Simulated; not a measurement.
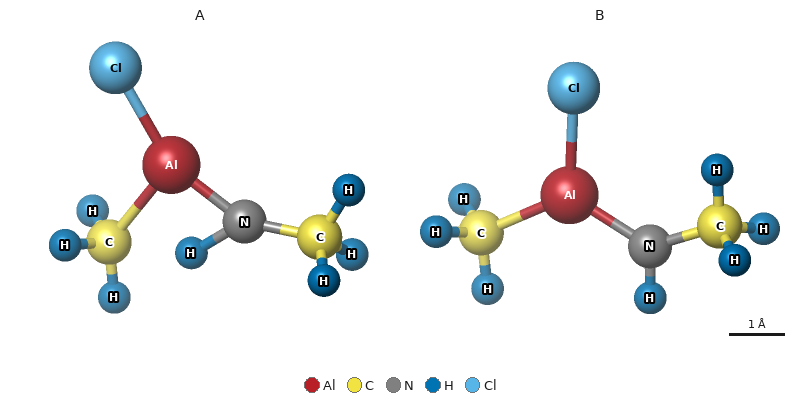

Two geometries of C$_{2}$H$_{7}$AlClN (started from a transition state, displaced along its imaginary mode), drawn at one scale. One is the start of a relaxation, the other its converged end. Style: ball-and-stick. Shown at a tilt.

Level of theory: RKS PBE0-D4/def2-TZVP. (force threshold 0.005 eV/Å; at most 200 steps)

**Which of the two is the end point?**

Structure B is the relaxed one. The largest move after the best rigid fit is that of an H atom, 1.36 Å. By element the largest moves are H 1.36 Å, Cl 1.15 Å, Al 0.60 Å, C 0.55 Å, N 0.48 Å. Near-neighbour distances that change, for instance: C–H 1.588 → 3.387 Å, H–N 1.260 → 1.010 Å, Al–C 2.043 → 1.938 Å, Al–N 1.703 → 1.762 Å. Bond angles that change, for instance: Al–N–H 69.8° → 118.5°, N–Al–Cl 155.1° → 116.0°, C–Al–N 91.9° → 123.3°. After 14 geometry steps the energy has fallen by 60.6 kcal/mol. Largest force component: 2.2 eV/Å at the start, 0.0025 eV/Å at the end.

Cost: the PBE0-D4/def2-TZVP run behind this (12 atoms in its input) took 34 s of wall time on 8 threads of Arm Neoverse V1. Launch command: `dft run in.yaml --threads 8 --pin off --events-out ev --progress --plain --max-ram 19148MiB`. The host was shared, and the program was a development build.
